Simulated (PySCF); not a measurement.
## Electronic structure of C$_{8}$H$_{9}$NO (SMILES [O-][n+]1ccc(C2CC2)cc1) in real space

```csv
atom,x (Å),y (Å),z (Å)
O,4.0181,-0.2631,0.2113
N,2.7756,-0.0863,0.1698
C,2.2313,1.1206,0.4516
C,0.8758,1.3315,0.4138
C,-0.0036,0.3019,0.0784
C,-1.4570,0.5387,0.0414
C,-2.3277,-0.1550,-0.9763
C,-2.4270,-0.5379,0.4608
C,0.5775,-0.9335,-0.2092
C,1.9386,-1.0988,-0.1577
H,2.9386,1.8946,0.7063
H,0.4967,2.3141,0.6492
H,-1.7313,1.5562,0.2932
H,-3.1331,0.4117,-1.4174
H,-1.8524,-0.8386,-1.6627
H,-2.0205,-1.4875,0.7732
H,-3.3013,-0.2368,1.0172
H,-0.0301,-1.7835,-0.4766
H,2.4220,-2.0390,-0.3737
```

Geometry: GFN2-xTB.

Computed with PBE0/pcSseg-1, SCF density, gas phase, non-relativistic in PySCF 2.14.0.

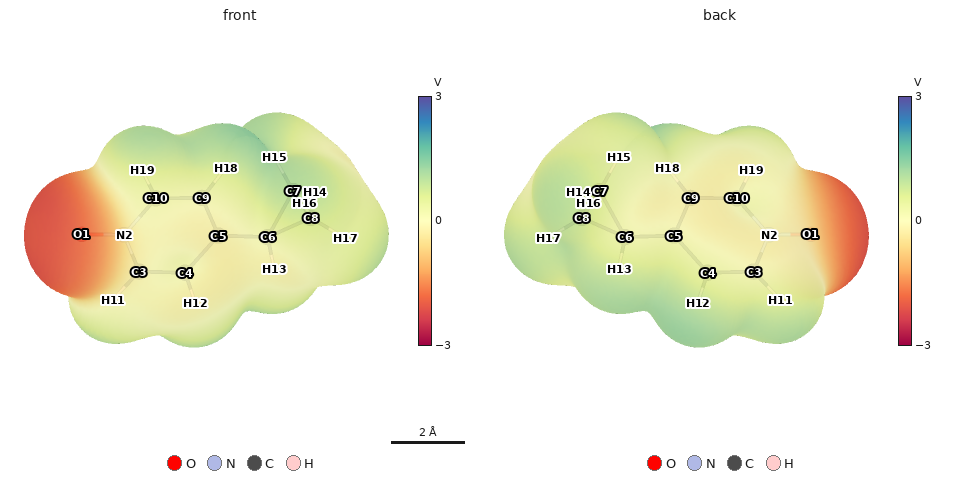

Figure 1. The electrostatic potential painted on the density surface at 0.002 e/bohr³, seen from the front and from behind; the colour scale runs from red (negative) to blue (positive).

### Where is the surface potential most negative and most positive?

The most negative region (about −2.1 V) lies over O1, the most positive (about +1.4 V) over H12 and H18. O1 is a likely acceptor of a hydrogen bond.

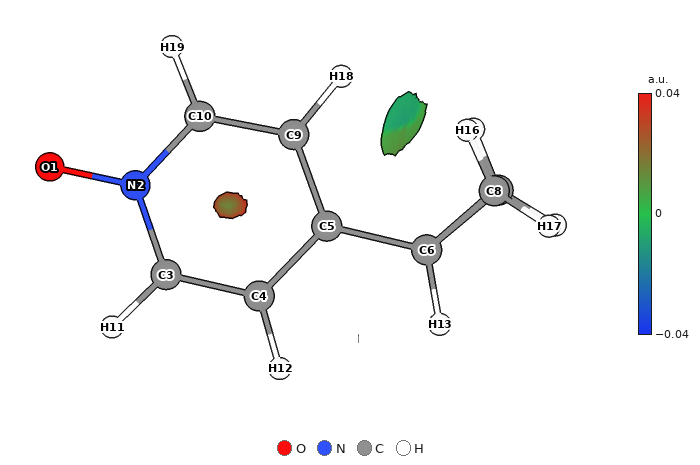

Figure 2. Non-covalent interaction (NCI) plot: the surface where the reduced density gradient is 0.6, for densities under 0.05 a.u., coloured by sign(λ₂)ρ; seen across its widest extent.

### Identify the weak interactions.

- Between H15 and C7 on one side and C9 and H18 on the other: a weak contact, attractive (blue-green) on one side and crowded (olive to red) on the other
- Inside the ring or cage of N2, C3, C4, C5, C9 and C10: steric crowding (red)

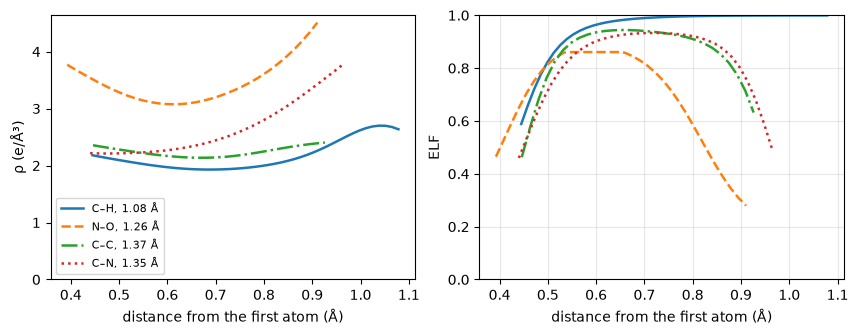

Figure 3. Electron density and ELF along straight lines between neighbouring atoms. The curves leave out the atomic cores.

### What kind of bonding do the profiles show?

C–H (1.08 Å): ρ is about 2 e/Å³ halfway; the ELF climbs to about 1 towards the hydrogen, as it does in any bond to H (a covalent bond by its length).
N–O (1.26 Å): ρ is about 3.1 e/Å³ halfway; the ELF peaks at about 0.85 between the atoms, as expected for localised, covalent bonding.
C–C (1.37 Å): the density is about 2.1 e/Å³ at the midpoint; the ELF peaks at about 0.95 between the atoms (a covalent bond).
C–N (1.35 Å): the density is about 2.4 e/Å³ at the midpoint; the ELF peaks at about 0.95 between the atoms (a covalent bond).

The PBE0/pcSseg-1 NMR shielding run behind this (19 atoms in its input) needed 1.7 min on one thread of Arm Neoverse N1, with a peak memory of 1 GiB. The host was shared with other jobs, which can slow a run.
